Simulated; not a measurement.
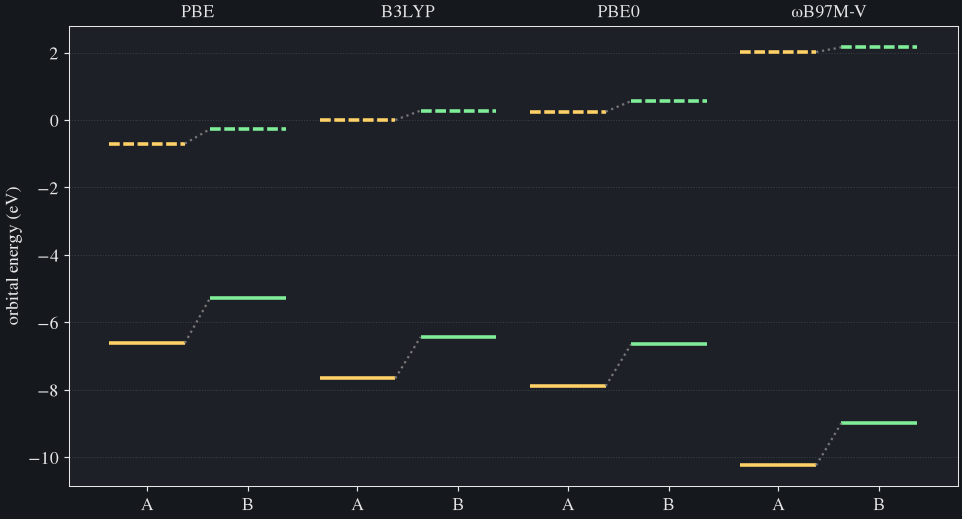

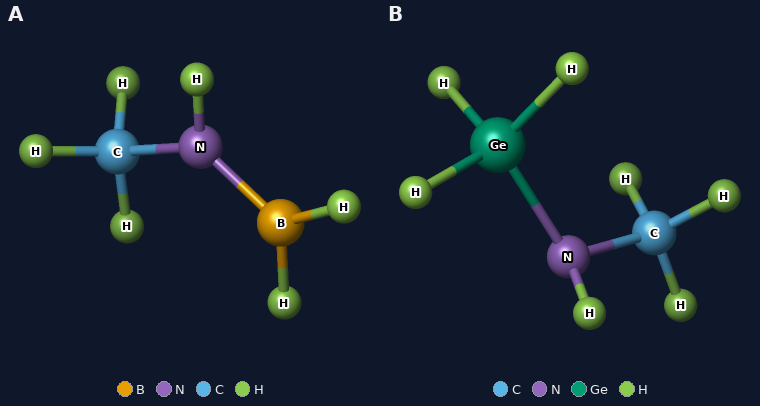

One change: A, CH₆BN (SMILES BNC), becomes B, CH₇GeN (SMILES C[NH][GeH3]). BH₂ on N is replaced by GeH₃. HOMO (solid) and LUMO (dashed) computed in def2-TZVPP at PBE0-D4/def2-TZVP geometries, both minima by their frequencies, gas phase. Empty levels above zero depend strongly on the basis.

> What does the change do to HOMO and LUMO?

PBE: the HOMO rises by 1.34 eV, the LUMO rises by 0.43 eV, and the separation goes from 5.92 to 5.01 eV. B3LYP: the HOMO rises by 1.23 eV, the LUMO rises by 0.28 eV, and the separation goes from 7.66 to 6.71 eV. PBE0: the HOMO rises by 1.23 eV, the LUMO rises by 0.31 eV, and the separation goes from 8.14 to 7.22 eV. ωB97M-V: the HOMO rises by 1.25 eV, the LUMO rises by 0.14 eV, and the separation goes from 12.26 to 11.15 eV.

> Do the functionals agree on the effect?

They agree on the direction for both levels; the HOMO shift lies between 1.23 and 1.34 eV and the LUMO shift between 0.14 and 0.43 eV, while the separations themselves differ by up to 6.3 eV between functionals.
